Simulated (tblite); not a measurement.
**Geometry relaxation of C3H4BF3**

C3H4BF3, computed with GFN2-xTB geometry optimisation, gas phase (tblite 0.8.0).

It belongs to a series of runs on one base structure; here: H on B replaced by CF=CF2.

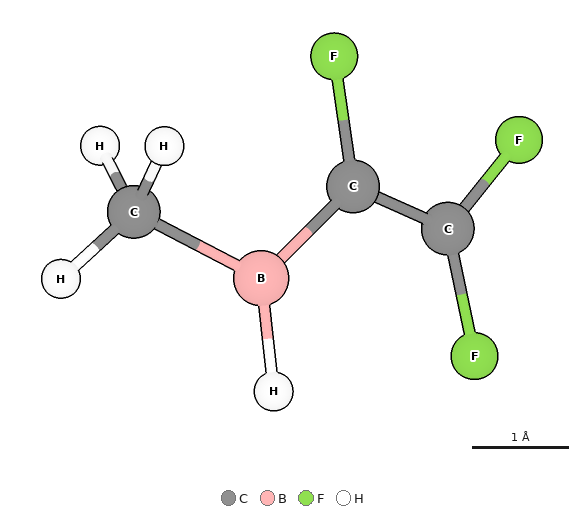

**Figure 1.** The input geometry (ball-and-stick view, seen at a tilt).

Input
```
{"job": {"kind": "relax", "xc": "GFN2-xTB", "basis": "xTB"}, "charge": 0, "multiplicity": 1}
C     -1.633600    -0.707200     0.415900
B     -0.071000    -0.752900     0.118700
C      0.604400     0.652100    -0.038400
F     -0.075400     1.777900     0.350000
C      1.805700     0.817200    -0.563500
F      2.270400     2.085100    -0.670500
F      2.569100    -0.224100    -1.010000
H     -2.054000     0.110000    -0.229200
H     -1.739400    -0.315400     1.450500
H     -2.141200    -1.668200     0.315200
H      0.470400    -1.771800    -0.164700
```

The first line tells a small driver script what to run in tblite; the rest is the geometry in Å.

Hardware: 1 CPU thread, shared host.

Run as:
```bash
OMP_NUM_THREADS=1 python <driver script> task.json out
```

Log
```
step      E/eV     max force
  0    -648.66568    2.043
  1    -648.80936    1.512
  2    -648.93431    0.878
  3    -648.96678    0.407
  4    -648.97870    0.290
  5    -648.99256    0.473
  6    -649.00082    0.351
  7    -649.00488    0.140
  8    -649.00745    0.135
  9    -649.00974    0.137
 10    -649.01124    0.104
 11    -649.01197    0.086
 12    -649.01255    0.091
 13    -649.01351    0.113
 14    -649.01496    0.161
 15    -649.01650    0.136
 16    -649.01747    0.074
 17    -649.01798    0.069
 18    -649.01839    0.067
 19    -649.01894    0.079
 20    -649.01950    0.063
 21    -649.01995    0.056
 22    -649.02033    0.071
 23    -649.02081    0.074
 24    -649.02146    0.079
 25    -649.02209    0.063
 26    -649.02255    0.059
 27    -649.02290    0.053
 28    -649.02325    0.064
 29    -649.02358    0.050
 30    -649.02381    0.046
 31    -649.02395    0.038
 32    -649.02407    0.044
 33    -649.02421    0.038
 34    -649.02433    0.032
 35    -649.02444    0.031
 36    -649.02459    0.052
 37    -649.02483    0.078
 38    -649.02517    0.081
 39    -649.02550    0.049
 40    -649.02570    0.041
 41    -649.02583    0.034
 42    -649.02599    0.052
 43    -649.02623    0.061
 44    -649.02650    0.045
 45    -649.02671    0.043
 46    -649.02686    0.037
 47    -649.02702    0.040
 48    -649.02717    0.037
 49    -649.02729    0.022
 50    -649.02735    0.021
 51    -649.02740    0.023
 52    -649.02748    0.034
 53    -649.02759    0.037
 54    -649.02769    0.024
 55    -649.02774    0.016
 56    -649.02776    0.011
 57    -649.02777    0.012
 58    -649.02779    0.008
```

Trajectory as extended XYZ (Å, eV, eV/Å), 19 of the 59 frames kept, from step=0 to step=58
```
11
Properties=species:S:1:pos:R:3:forces:R:3 step=0 energy=-648.66568
C    -1.6336   -0.7072    0.4159    0.7920   0.8490   0.0940
B    -0.0710   -0.7529    0.1187   -0.8870  -0.2390  -0.3920
C     0.6044    0.6521   -0.0384   -1.0780  -0.9040   0.6300
F    -0.0754    1.7779    0.3500    0.4740  -0.5670  -0.2450
C     1.8057    0.8172   -0.5635    0.8690   0.4810  -0.3380
F     2.2704    2.0851   -0.6705    0.6870  -1.3250  -0.4680
F     2.5691   -0.2241   -1.0100   -0.5820   1.9000   0.4730
H    -2.0540    0.1100   -0.2292   -0.0230  -0.9850   0.5490
H    -1.7394   -0.3154    1.4505   -0.2080  -0.3420  -0.5410
H    -2.1412   -1.6682    0.3152   -0.0750   0.5230  -0.0010
H     0.4704   -1.7718   -0.1647    0.0320   0.6100   0.2400
11
Properties=species:S:1:pos:R:3:forces:R:3 step=3 energy=-648.96678
C    -1.6094   -0.6922    0.4212   -0.1890  -0.1290   0.0490
B    -0.1050   -0.7620    0.0931    0.1050   0.0150  -0.1390
C     0.5880    0.6093   -0.0224   -0.0230   0.1240   0.0500
F    -0.0562    1.7496    0.3405   -0.2120  -0.0450   0.1310
C     1.7884    0.8336   -0.5518   -0.0590  -0.0240   0.0750
F     2.3228    2.0286   -0.7020    0.3620   0.0110  -0.1850
F     2.5602   -0.1345   -0.9954    0.3810   0.0410  -0.1320
H    -2.0635    0.0664   -0.2070   -0.2680   0.0450  -0.0860
H    -1.7524   -0.3292    1.4327   -0.0840   0.0430   0.2210
H    -2.1412   -1.6276    0.3165   -0.1690  -0.0570   0.0020
H     0.4739   -1.7393   -0.1514    0.1560  -0.0240   0.0130
11
Properties=species:S:1:pos:R:3:forces:R:3 step=6 energy=-649.00082
C    -1.6237   -0.6966    0.4268   -0.0230   0.1150  -0.0290
B    -0.1075   -0.7620    0.0766   -0.1140   0.0310   0.0710
C     0.5877    0.6147   -0.0174    0.1120   0.0500  -0.0980
F    -0.0770    1.7398    0.3543   -0.0520  -0.0420   0.0640
C     1.7919    0.8372   -0.5474    0.3160   0.0710  -0.1340
F     2.3673    2.0155   -0.7259   -0.0190   0.0290   0.0230
F     2.5930   -0.1111   -1.0028   -0.0580  -0.0540   0.0680
H    -2.0940    0.0589   -0.2079   -0.0980  -0.0810   0.0950
H    -1.7635   -0.3298    1.4477   -0.0100  -0.0660  -0.1000
H    -2.1613   -1.6283    0.3180   -0.0960  -0.0870   0.0510
H     0.4925   -1.7355   -0.1480    0.0430   0.0330  -0.0110
11
Properties=species:S:1:pos:R:3:forces:R:3 step=10 energy=-649.01124
C    -1.6335   -0.6980    0.4233   -0.0050  -0.0570  -0.0170
B    -0.1133   -0.7550    0.0762    0.0440   0.0260  -0.0560
C     0.6017    0.6198   -0.0305   -0.0270  -0.0150  -0.0120
F    -0.0817    1.7276    0.3638    0.0960   0.0230  -0.0330
C     1.8123    0.8462   -0.5541   -0.0980  -0.0130   0.0330
F     2.3872    2.0231   -0.7323    0.0310   0.0100   0.0140
F     2.6022   -0.1154   -0.9982    0.0220  -0.0080   0.0120
H    -2.1237    0.0499   -0.1982   -0.0810   0.0120  -0.0060
H    -1.7695   -0.3378    1.4432    0.0060  -0.0040   0.0310
H    -2.1761   -1.6337    0.3272    0.0470  -0.0070   0.0140
H     0.4998   -1.7240   -0.1463   -0.0340   0.0330   0.0190
11
Properties=species:S:1:pos:R:3:forces:R:3 step=13 energy=-649.01351
C    -1.6355   -0.7006    0.4203   -0.0230   0.0730   0.0170
B    -0.1142   -0.7499    0.0696   -0.0900   0.0010  -0.0130
C     0.6015    0.6195   -0.0359   -0.0070   0.0560   0.0020
F    -0.0700    1.7299    0.3617   -0.0250   0.1060   0.0050
C     1.8119    0.8474   -0.5548    0.1030  -0.0250  -0.0380
F     2.3935    2.0236   -0.7302   -0.0300  -0.0620   0.0350
F     2.6043   -0.1161   -0.9935    0.0090   0.0130   0.0010
H    -2.1414    0.0462   -0.1941   -0.0160  -0.0420   0.0190
H    -1.7691   -0.3420    1.4431    0.0310  -0.0150  -0.0070
H    -2.1730   -1.6379    0.3314    0.0310  -0.0600  -0.0120
H     0.4975   -1.7174   -0.1436    0.0170  -0.0450  -0.0090
11
Properties=species:S:1:pos:R:3:forces:R:3 step=16 energy=-649.01747
C    -1.6458   -0.7015    0.4165    0.0060   0.0020   0.0190
B    -0.1258   -0.7372    0.0519   -0.0460   0.0200   0.0430
C     0.6003    0.6291   -0.0477    0.0070   0.0300   0.0020
F    -0.0467    1.7535    0.3562   -0.0640   0.0240  -0.0280
C     1.8178    0.8435   -0.5574    0.0570  -0.0130   0.0160
F     2.4039    2.0181   -0.7192    0.0180  -0.0170   0.0180
F     2.6137   -0.1199   -0.9857   -0.0030  -0.0210  -0.0290
H    -2.1838    0.0340   -0.1845    0.0280  -0.0600   0.0270
H    -1.7627   -0.3521    1.4450    0.0220  -0.0070  -0.0230
H    -2.1582   -1.6555    0.3383    0.0070   0.0070  -0.0190
H     0.4927   -1.7094   -0.1395   -0.0300   0.0330  -0.0270
11
Properties=species:S:1:pos:R:3:forces:R:3 step=19 energy=-649.01894
C    -1.6479   -0.7034    0.4178    0.0100  -0.0430   0.0040
B    -0.1316   -0.7301    0.0515    0.0740   0.0260  -0.0060
C     0.6006    0.6353   -0.0508   -0.0070  -0.0120   0.0030
F    -0.0473    1.7626    0.3498    0.0110  -0.0270  -0.0550
C     1.8235    0.8408   -0.5549   -0.0650   0.0100   0.0340
F     2.4107    2.0148   -0.7137    0.0540  -0.0010   0.0100
F     2.6160   -0.1239   -0.9873   -0.0290  -0.0040   0.0010
H    -2.1937    0.0246   -0.1795   -0.0140   0.0240  -0.0200
H    -1.7585   -0.3554    1.4450   -0.0130   0.0060   0.0480
H    -2.1533   -1.6604    0.3381    0.0000  -0.0140   0.0050
H     0.4869   -1.7022   -0.1420   -0.0210   0.0340  -0.0240
11
Properties=species:S:1:pos:R:3:forces:R:3 step=23 energy=-649.02081
C    -1.6500   -0.7086    0.4214   -0.0040   0.0390   0.0150
B    -0.1338   -0.7160    0.0480   -0.0570  -0.0390  -0.0090
C     0.5987    0.6444   -0.0561   -0.0080   0.0210  -0.0180
F    -0.0453    1.7767    0.3283   -0.0350   0.0370   0.0060
C     1.8267    0.8401   -0.5490    0.0450   0.0150  -0.0370
F     2.4320    2.0064   -0.7004    0.0120  -0.0030   0.0180
F     2.6104   -0.1300   -0.9858   -0.0240  -0.0210   0.0290
H    -2.2128    0.0120   -0.1728    0.0290  -0.0040   0.0240
H    -1.7554   -0.3623    1.4520   -0.0320  -0.0230  -0.0190
H    -2.1425   -1.6730    0.3409    0.0180   0.0100   0.0270
H     0.4774   -1.6870   -0.1525    0.0560  -0.0330  -0.0360
11
Properties=species:S:1:pos:R:3:forces:R:3 step=26 energy=-649.02255
C    -1.6512   -0.7103    0.4281    0.0320  -0.0120   0.0050
B    -0.1367   -0.7100    0.0434   -0.0020   0.0100  -0.0270
C     0.5952    0.6549   -0.0632   -0.0310   0.0160  -0.0470
F    -0.0513    1.7911    0.3063   -0.0230   0.0040   0.0290
C     1.8286    0.8433   -0.5470   -0.0060  -0.0280   0.0030
F     2.4563    1.9991   -0.6855   -0.0200  -0.0140   0.0030
F     2.5979   -0.1399   -0.9792    0.0360  -0.0200   0.0200
H    -2.2205    0.0054   -0.1660    0.0260  -0.0150   0.0330
H    -1.7612   -0.3706    1.4599   -0.0130   0.0030  -0.0180
H    -2.1310   -1.6817    0.3487   -0.0050   0.0280   0.0100
H     0.4792   -1.6787   -0.1714    0.0050   0.0290  -0.0100
11
Properties=species:S:1:pos:R:3:forces:R:3 step=29 energy=-649.02358
C    -1.6483   -0.7126    0.4323   -0.0080  -0.0180   0.0050
B    -0.1387   -0.7048    0.0363    0.0300   0.0250  -0.0170
C     0.5891    0.6627   -0.0743   -0.0060  -0.0140  -0.0170
F    -0.0563    1.7994    0.2986    0.0190  -0.0340  -0.0100
C     1.8292    0.8413   -0.5461   -0.0350  -0.0060   0.0130
F     2.4664    1.9928   -0.6768   -0.0100  -0.0130  -0.0030
F     2.5962   -0.1475   -0.9718    0.0050   0.0120   0.0280
H    -2.2225    0.0001   -0.1578   -0.0020   0.0230  -0.0170
H    -1.7655   -0.3747    1.4622    0.0260   0.0220   0.0360
H    -2.1254   -1.6839    0.3544   -0.0160  -0.0260  -0.0070
H     0.4813   -1.6701   -0.1829   -0.0030   0.0290  -0.0120
11
Properties=species:S:1:pos:R:3:forces:R:3 step=32 energy=-649.02407
C    -1.6477   -0.7147    0.4355   -0.0150   0.0120   0.0040
B    -0.1396   -0.6999    0.0308   -0.0370  -0.0220   0.0070
C     0.5845    0.6660   -0.0820    0.0030  -0.0090   0.0100
F    -0.0569    1.8031    0.2918   -0.0110   0.0060  -0.0080
C     1.8278    0.8396   -0.5447    0.0190   0.0050  -0.0060
F     2.4712    1.9877   -0.6709   -0.0050   0.0110  -0.0030
F     2.5949   -0.1513   -0.9642    0.0070  -0.0040   0.0170
H    -2.2243   -0.0020   -0.1542    0.0020  -0.0030   0.0010
H    -1.7641   -0.3756    1.4664    0.0310   0.0000  -0.0050
H    -2.1222   -1.6881    0.3572   -0.0040   0.0050   0.0030
H     0.4819   -1.6621   -0.1916    0.0100   0.0000  -0.0200
11
Properties=species:S:1:pos:R:3:forces:R:3 step=35 energy=-649.02444
C    -1.6494   -0.7153    0.4381    0.0190  -0.0010  -0.0130
B    -0.1432   -0.6999    0.0279    0.0210  -0.0030  -0.0110
C     0.5822    0.6660   -0.0855    0.0030   0.0040   0.0170
F    -0.0596    1.8037    0.2864   -0.0110   0.0070  -0.0140
C     1.8276    0.8391   -0.5438   -0.0040  -0.0050   0.0110
F     2.4725    1.9864   -0.6686   -0.0080   0.0040  -0.0030
F     2.5959   -0.1540   -0.9557    0.0130   0.0000   0.0070
H    -2.2240   -0.0021   -0.1525   -0.0170  -0.0040   0.0160
H    -1.7579   -0.3750    1.4695    0.0060  -0.0070  -0.0140
H    -2.1227   -1.6895    0.3594   -0.0110   0.0230   0.0180
H     0.4840   -1.6568   -0.2011   -0.0110  -0.0190  -0.0140
11
Properties=species:S:1:pos:R:3:forces:R:3 step=39 energy=-649.02550
C    -1.6473   -0.7163    0.4400    0.0040  -0.0070   0.0020
B    -0.1468   -0.7003    0.0134    0.0390   0.0220  -0.0190
C     0.5774    0.6675   -0.0892    0.0090   0.0020  -0.0220
F    -0.0705    1.8088    0.2632    0.0100  -0.0280  -0.0140
C     1.8278    0.8361   -0.5363   -0.0040   0.0100   0.0240
F     2.4723    1.9839   -0.6628    0.0000  -0.0100  -0.0040
F     2.6044   -0.1605   -0.9254   -0.0100   0.0300   0.0100
H    -2.2333   -0.0044   -0.1397   -0.0050   0.0250   0.0070
H    -1.7344   -0.3760    1.4726   -0.0090   0.0190   0.0170
H    -2.1286   -1.6862    0.3738    0.0010  -0.0330  -0.0020
H     0.4845   -1.6498   -0.2355   -0.0360  -0.0300   0.0000
11
Properties=species:S:1:pos:R:3:forces:R:3 step=42 energy=-649.02599
C    -1.6457   -0.7174    0.4418   -0.0070   0.0070   0.0120
B    -0.1461   -0.6983    0.0057   -0.0460  -0.0250   0.0030
C     0.5754    0.6694   -0.0936   -0.0040  -0.0080  -0.0190
F    -0.0744    1.8109    0.2497   -0.0180   0.0020   0.0060
C     1.8286    0.8364   -0.5306    0.0200   0.0090  -0.0080
F     2.4751    1.9819   -0.6585    0.0140   0.0260   0.0030
F     2.6054   -0.1616   -0.9126    0.0230  -0.0040   0.0020
H    -2.2377   -0.0043   -0.1325    0.0170  -0.0060   0.0130
H    -1.7269   -0.3757    1.4755   -0.0010   0.0020  -0.0080
H    -2.1276   -1.6887    0.3797    0.0260   0.0100  -0.0060
H     0.4794   -1.6498   -0.2506   -0.0240  -0.0130   0.0020
11
Properties=species:S:1:pos:R:3:forces:R:3 step=45 energy=-649.02671
C    -1.6441   -0.7179    0.4467    0.0040   0.0150   0.0060
B    -0.1510   -0.6999   -0.0083   -0.0060  -0.0020   0.0090
C     0.5721    0.6690   -0.1053    0.0030  -0.0080   0.0030
F    -0.0850    1.8093    0.2301   -0.0110  -0.0080  -0.0070
C     1.8322    0.8385   -0.5222   -0.0080  -0.0070  -0.0420
F     2.4784    1.9842   -0.6532   -0.0010   0.0070   0.0290
F     2.6148   -0.1616   -0.8876    0.0290   0.0010  -0.0010
H    -2.2408   -0.0021   -0.1184   -0.0030  -0.0130  -0.0120
H    -1.7123   -0.3724    1.4797   -0.0030  -0.0210   0.0090
H    -2.1248   -1.6902    0.3887    0.0080   0.0320   0.0050
H     0.4660   -1.6542   -0.2761   -0.0120   0.0050   0.0010
11
Properties=species:S:1:pos:R:3:forces:R:3 step=48 energy=-649.02717
C    -1.6428   -0.7159    0.4501    0.0010   0.0050   0.0030
B    -0.1545   -0.7010   -0.0159    0.0320   0.0180  -0.0010
C     0.5709    0.6672   -0.1122    0.0070  -0.0020  -0.0100
F    -0.0921    1.8065    0.2170    0.0120  -0.0170  -0.0190
C     1.8334    0.8387   -0.5226   -0.0020  -0.0030   0.0020
F     2.4789    1.9864   -0.6461   -0.0150  -0.0160   0.0190
F     2.6250   -0.1607   -0.8720   -0.0020   0.0220  -0.0090
H    -2.2439   -0.0021   -0.1116   -0.0100   0.0140  -0.0110
H    -1.7028   -0.3730    1.4837   -0.0090   0.0000   0.0240
H    -2.1229   -1.6871    0.3951   -0.0180  -0.0150   0.0040
H     0.4562   -1.6563   -0.2916    0.0030  -0.0040  -0.0010
11
Properties=species:S:1:pos:R:3:forces:R:3 step=52 energy=-649.02748
C    -1.6417   -0.7144    0.4541   -0.0060  -0.0080   0.0020
B    -0.1539   -0.7007   -0.0191   -0.0270  -0.0210   0.0020
C     0.5703    0.6660   -0.1191   -0.0050  -0.0080  -0.0030
F    -0.0957    1.8043    0.2044    0.0010   0.0130  -0.0070
C     1.8345    0.8387   -0.5217    0.0050  -0.0030   0.0070
F     2.4793    1.9867   -0.6367    0.0030   0.0190   0.0080
F     2.6297   -0.1583   -0.8671    0.0140  -0.0060  -0.0150
H    -2.2440   -0.0005   -0.1082    0.0090  -0.0070   0.0160
H    -1.7013   -0.3737    1.4895   -0.0020  -0.0010  -0.0160
H    -2.1220   -1.6868    0.3991   -0.0040   0.0170   0.0040
H     0.4503   -1.6585   -0.3010    0.0110   0.0050   0.0040
11
Properties=species:S:1:pos:R:3:forces:R:3 step=55 energy=-649.02774
C    -1.6421   -0.7140    0.4572    0.0000  -0.0070  -0.0030
B    -0.1564   -0.7041   -0.0227   -0.0060   0.0000  -0.0060
C     0.5697    0.6619   -0.1266    0.0000   0.0010   0.0080
F    -0.0967    1.8021    0.1916   -0.0040   0.0020  -0.0020
C     1.8370    0.8375   -0.5188   -0.0040   0.0030  -0.0150
F     2.4758    1.9900   -0.6270    0.0070   0.0010   0.0090
F     2.6386   -0.1540   -0.8652    0.0010  -0.0010   0.0000
H    -2.2442    0.0016   -0.1027    0.0070  -0.0010   0.0090
H    -1.6986   -0.3735    1.4926    0.0070   0.0030  -0.0090
H    -2.1260   -1.6842    0.4040   -0.0060   0.0000   0.0000
H     0.4483   -1.6607   -0.3083    0.0000   0.0000   0.0090
11
Properties=species:S:1:pos:R:3:forces:R:3 step=58 energy=-649.02779
C    -1.6424   -0.7147    0.4569    0.0020   0.0010  -0.0020
B    -0.1572   -0.7043   -0.0238    0.0070   0.0030  -0.0010
C     0.5698    0.6616   -0.1265   -0.0010   0.0020  -0.0060
F    -0.0966    1.8024    0.1907   -0.0020  -0.0030   0.0000
C     1.8368    0.8376   -0.5200    0.0000   0.0020   0.0020
F     2.4761    1.9903   -0.6253    0.0010  -0.0050   0.0030
F     2.6395   -0.1537   -0.8653   -0.0070   0.0040   0.0000
H    -2.2444    0.0016   -0.1015   -0.0020   0.0060  -0.0030
H    -1.6974   -0.3733    1.4918    0.0070   0.0010   0.0030
H    -2.1274   -1.6842    0.4044   -0.0050  -0.0060  -0.0010
H     0.4485   -1.6607   -0.3073    0.0000  -0.0040   0.0050
```

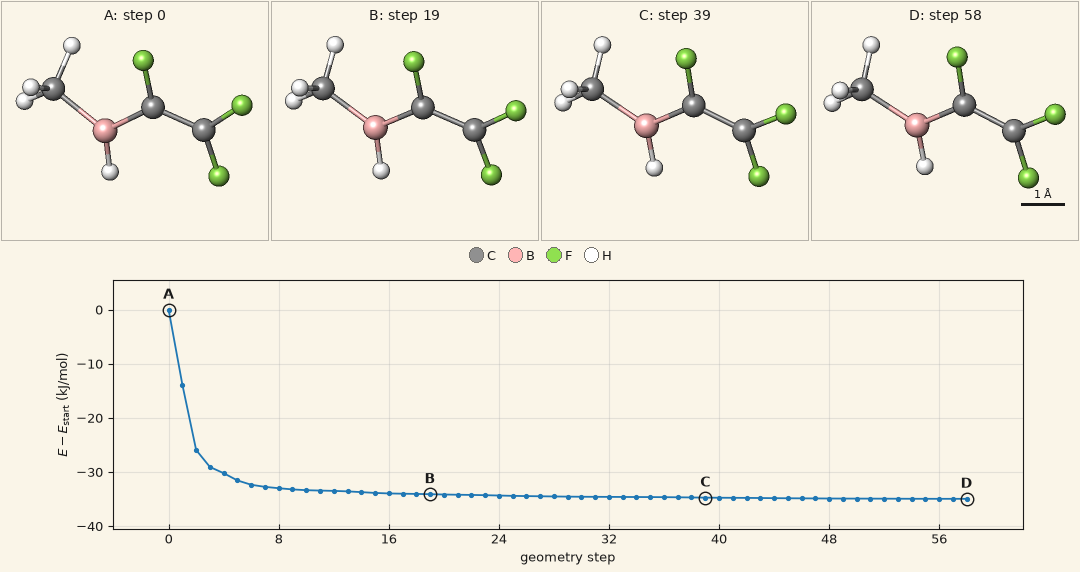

**Figure 2.** Frames of the relaxation (ball-and-stick view, seen at a tilt) above the curves, on which the letters mark them (steps are counted from 0).

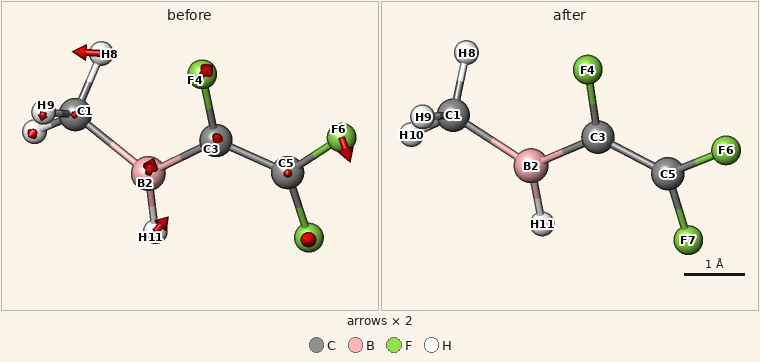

**Figure 3.** Before (left) and after (right) the relaxation, at one scale (ball-and-stick view, seen at a tilt). The red arrows give the displacements, magnified 2 times. Over 58 geometry steps the energy falls by 34.9 kJ/mol. Largest force component: 1.9 eV/Å at the start, 0.007 eV/Å at the end. The largest move after the best rigid fit is that of H8, 0.25 Å. By element the largest moves are H 0.25 Å, F 0.23 Å, B 0.17 Å, C 0.10 Å. Distances before and after: C5–F7 1.366 → 1.321 Å, C1–H8 1.123 → 1.090 Å, C5–F6 1.355 → 1.322 Å, C1–B2 1.591 → 1.561 Å. Among the angles that change: F6–C5–F7 119.7° → 109.8°, C3–C5–F6 117.4° → 126.6°, H8–C1–H10 114.4° → 108.4°. (Atoms are counted from 1 in the order of the input.)

Key numbers

| quantity | value |
| --- | --- |
| outcome | converged |
| total energy | −649.0278 eV |
| peak memory | 0.17 GiB |

The GFN2-xTB geometry optimisation behind this (11 atoms in its input) needed 0.24 s on one thread of Arm Neoverse V1. The machine was shared, so the time is rough.
